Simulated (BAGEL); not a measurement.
# C2H4 (ethylene) at HF/def2-TZVP (density fitting with qzvpp-jkfit)

Aim: the energy change on altering one bond length of C2H4 (ethylene) at HF/def2-TZVP (density fitting with qzvpp-jkfit), from 2 runs. 

The calculation is run with BAGEL 1.2.2.

### Step 1. Starting point

The species is C2H4 (6 atoms), meant as a singlet with charge 0. SMILES: `C=C`. The coordinates come from a GFN2-xTB relaxation.

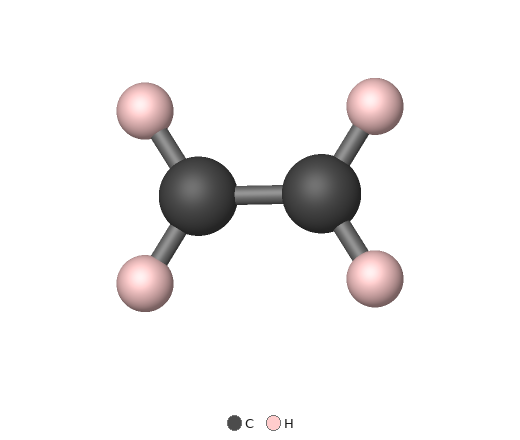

Viewed from a chosen angle; carbon dark grey, hydrogen pink.

### Step 2. The energy at HF/def2-TZVP (density fitting with qzvpp-jkfit)

job.json

```json
{ "bagel": [

{
  "title": "molecule",
  "basis": "def2-tzvp.json",
  "df_basis": "qzvpp-jkfit",
  "angstrom": true,
  "geometry": [
    { "atom": "C", "xyz": [   -0.086880,   -0.636790,   -0.142220 ] },
    { "atom": "C", "xyz": [    0.086650,    0.636720,    0.142160 ] },
    { "atom": "H", "xyz": [    0.031180,   -1.409010,    0.600400 ] },
    { "atom": "H", "xyz": [   -0.356240,   -0.969850,   -1.131230 ] },
    { "atom": "H", "xyz": [   -0.029250,    1.409080,   -0.600620 ] },
    { "atom": "H", "xyz": [    0.354540,    0.969850,    1.131520 ] }
  ]
},
{ "title": "hf" },
{ "title": "print", "file": "orbitals.molden", "orbitals": true }

]}
```

The basis set def2-TZVP is read from a file made from the Basis Set Exchange's data (not shown).

On the command line:

```sh
$ BAGEL_NUM_THREADS=1 BAGEL job.json > job.out
```

Log:

```text
* using 1 threads per process

  ===============================================================
  ===============================================================

  *** Geometry ***

  { "atom" : "C", "xyz" : [     -0.164179,     -1.203359,     -0.268757 ] },
  { "atom" : "C", "xyz" : [      0.163745,      1.203226,      0.268643 ] },
  { "atom" : "H", "xyz" : [      0.058922,     -2.662643,      1.134592 ] },
  { "atom" : "H", "xyz" : [     -0.673196,     -1.832751,     -2.137715 ] },
  { "atom" : "H", "xyz" : [     -0.055274,      2.662775,     -1.135007 ] },
  { "atom" : "H", "xyz" : [      0.669984,      1.832751,      2.138263 ] },

  Number of auxiliary basis functions:      222

  Since a DF basis is specified, we compute 2- and 3-index integrals:
    o Being stored without compression. Storage requirement is 0.013 GB

  Number of basis functions:       86
  Number of electrons      :       16

    * METHOD: MOLECULE                             0.05

  *** RHF ***

  === Nuclear Repulsion ===
    33.6658493867

      * DIIS with orbital gradients will be used.

  === RHF iteration (def2-tzvp.json) ===
      0        -77.96266899          0.02313356           0.01
      1        -78.05012353          0.00855050           0.01
      2        -78.06474840          0.00179935           0.01
      3        -78.06543891          0.00011874           0.01
      4        -78.06544322          0.00001535           0.01
      5        -78.06544330          0.00000242           0.01
      6        -78.06544331          0.00000025           0.01
      7        -78.06544331          0.00000006           0.01
      8        -78.06544331          0.00000003           0.01
      9        -78.06544331          0.00000001           0.01
    * SCF iteration converged.

    * Permanent dipole moment:
           (   -0.000186,    -0.000031,     0.000029) a.u.

    * METHOD: HF                                   0.12

    * METHOD: PRINT                                0.01

  ===============================================================
```

Wall time 0.32 s (1 thread of Arm Neoverse V2, shared host).

### Step 3. The distorted shape, same level

input.json

```json
{ "bagel" : [

{
  "title" : "molecule",
  "basis" : "def2-tzvp.json",
  "df_basis" : "qzvpp-jkfit",
  "angstrom" : true,
  "geometry" : [
    { "atom" : "C", "xyz" : [      -0.052106,      -0.868523,       0.080638 ] },
    { "atom" : "C", "xyz" : [       0.121424,       0.404987,       0.365018 ] },
    { "atom" : "H", "xyz" : [       0.065954,      -1.640743,       0.823258 ] },
    { "atom" : "H", "xyz" : [      -0.321466,      -1.201583,      -0.908372 ] },
    { "atom" : "H", "xyz" : [      -0.029250,       1.409080,      -0.600620 ] },
    { "atom" : "H", "xyz" : [       0.389314,       0.738117,       1.354378 ] }
  ]
},

{
  "title" : "hf"
},

{
  "title" : "print",
  "file" : "orbitals.molden",
  "orbitals" : true
}

]}
```

The basis set def2-TZVP is read from a file made from the Basis Set Exchange's data (not shown).

On the command line:

```sh
$ BAGEL_NUM_THREADS=1 BAGEL input.json > input.out
```

Log:

```text
* using 1 threads per process

  ===============================================================
  ===============================================================

  *** Geometry ***

  { "atom" : "C", "xyz" : [     -0.098466,     -1.641271,      0.152384 ] },
  { "atom" : "C", "xyz" : [      0.229458,      0.765315,      0.689784 ] },
  { "atom" : "H", "xyz" : [      0.124635,     -3.100555,      1.555732 ] },
  { "atom" : "H", "xyz" : [     -0.607483,     -2.270663,     -1.716574 ] },
  { "atom" : "H", "xyz" : [     -0.055274,      2.662775,     -1.135007 ] },
  { "atom" : "H", "xyz" : [      0.735697,      1.394839,      2.559403 ] },

  Number of auxiliary basis functions:      222

  Since a DF basis is specified, we compute 2- and 3-index integrals:
    o Being stored without compression. Storage requirement is 0.013 GB

  Number of basis functions:       86
  Number of electrons      :       16

    * METHOD: MOLECULE                             0.05

  *** RHF ***

  === Nuclear Repulsion ===
    32.7384147282

      * DIIS with orbital gradients will be used.

  === RHF iteration (def2-tzvp.json) ===
      0        -77.91538059          0.02297946           0.01
      1        -78.00402579          0.00918461           0.01
      2        -78.02171419          0.00190500           0.01
      3        -78.02261481          0.00017397           0.01
      4        -78.02263028          0.00004663           0.01
      5        -78.02263183          0.00002339           0.01
      6        -78.02263202          0.00000798           0.01
      7        -78.02263207          0.00000195           0.01
      8        -78.02263207          0.00000041           0.01
      9        -78.02263207          0.00000015           0.01
     10        -78.02263207          0.00000004           0.01
     11        -78.02263207          0.00000001           0.01
     12        -78.02263207          0.00000001           0.01
    * SCF iteration converged.

    * Permanent dipole moment:
           (   -0.007226,     0.096940,    -0.061516) a.u.

    * METHOD: HF                                   0.14

    * METHOD: PRINT                                0.01

  ===============================================================
```

Wall time 0.34 s (1 thread of Arm Neoverse V2, shared host).

### Step 4. Results

Level: HF/def2-TZVP (density fitting with qzvpp-jkfit).

```
                                                         quantity         value
                                        first shape: total energy  -78.06544 Eh
                                       first shape: dipole moment        0.00 D
                                         first shape: HOMO energy     -10.36 eV
                                         first shape: LUMO energy       3.96 eV
                                       first shape: HOMO–LUMO gap      14.32 eV
                                    distorted shape: total energy  -78.02263 Eh
                                   distorted shape: dipole moment        0.29 D
                                     distorted shape: HOMO energy     -10.50 eV
                                     distorted shape: LUMO energy       3.92 eV
                                   distorted shape: HOMO–LUMO gap      14.42 eV
energy change with the C2–H5 bond stretched from 1.078 to 1.401 Å      1.165 eV
```

**Reading.** With the C2–H5 bond stretched from 1.078 to 1.401 Å the energy rises by 1.16 eV (27 kcal/mol). The first shape isn't relaxed at this level, so the change isn't measured from a minimum.
